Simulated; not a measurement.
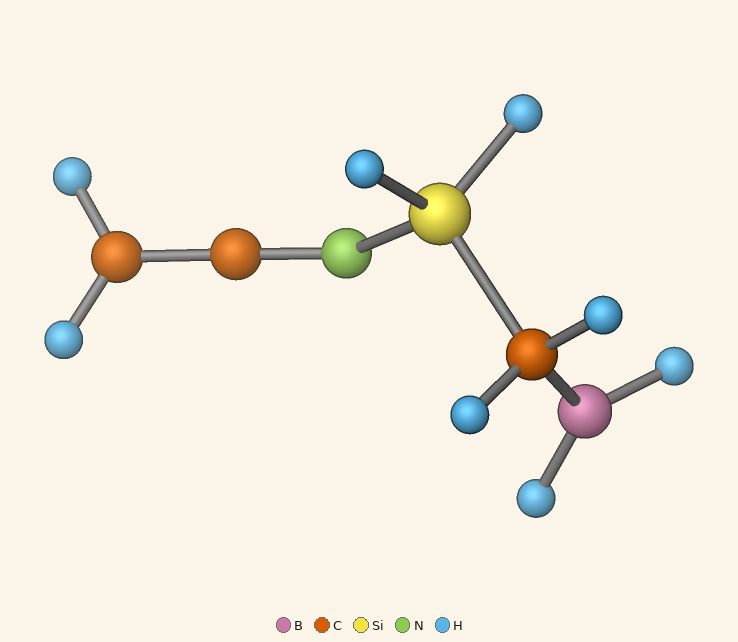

Computed geometry: PBE0-D4/def2-TZVP optimisation. No frequency run is at hand to confirm it as a minimum.

Give the structural formula.

SMILES: BC[SiH2]N=C=C

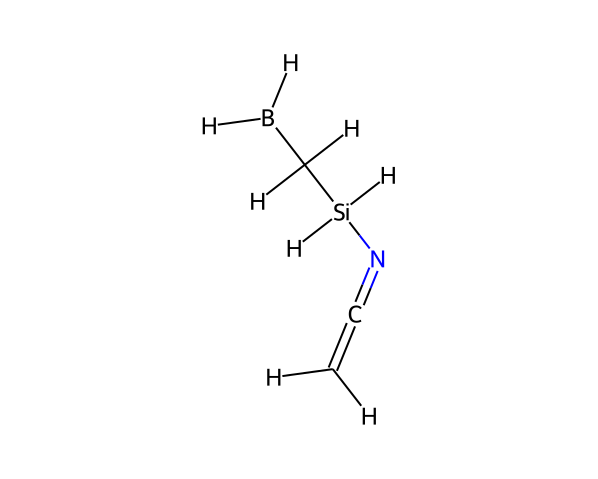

Cost: the PBE0-D4/def2-TZVP relaxation behind this (14 atoms in its input) took 1.7 min (wall time) on 4 threads of Arm Neoverse V1. The host was shared with other jobs. The program was a development build.
